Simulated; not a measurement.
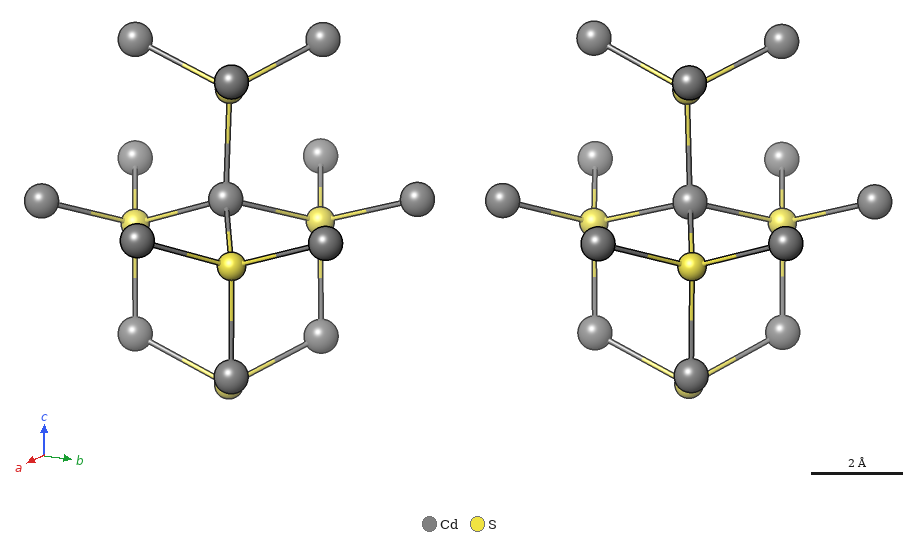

Two geometries of a defect cell of composition Cd48S49 (cell charge +1), drawn at one scale. One is the start of a relaxation, the other its converged end. Style: ball-and-stick. Shown: the atoms within 4.2 Å of the atom that moves most (axes of the cell of the calculation (origin shifted)), from a free direction.

The calculation used DFT, PBEsol, PAW, plane waves. Set-up: plane-wave cutoff 420 eV; k-point mesh 1 × 1 × 1; mesh shifted by (0.25, 0.25, 0.25); collinear spin; atoms relaxed in a fixed cell; force threshold 0.03 eV/Å; at most 80 steps.

Question: Which of the two is the end point?

Answer: The left one is the relaxed one. The atoms of the start lie slightly off their symmetric places, so part of the fall in energy undoes that. After 3 geometry steps the energy has fallen by 0.737 eV per cell of the calculation. Largest force component: 1 eV/Å at the start, 0.0093 eV/Å at the end. A Cd atom moves most: 0.15 Å along [3 −2 2]. By element the largest moves are Cd 0.15 Å, S 0.13 Å. The cell stays as it was. Among the contacts that change: Cd–S 2.501 → 2.633 Å, Cd–S 2.481 → 2.573 Å, Cd–S 2.508 → 2.570 Å, Cd–S 2.499 → 2.555 Å. Bond angles that change, for instance: S–Cd–S 106.6° → 111.9°, Cd–S–Cd 108.7° → 103.9°, Cd–S–Cd 111.9° → 107.5°.

Limits of the set-up: the cell is charged, on a uniform background, and energies carry no finite-size correction.

The PBEsol relaxation behind this (97 atoms in its input) took 9.2 s on one NVIDIA GB200 GPU, with 8 threads of Arm Neoverse V2. The command was `dft run in.yaml --threads 8 --pin off --max-ram 118750MiB --runs-dir r --events-out ev --progress --plain --backend cuda --devices 0, --max-vram 170GiB`. The host was shared, and the program was a development build.
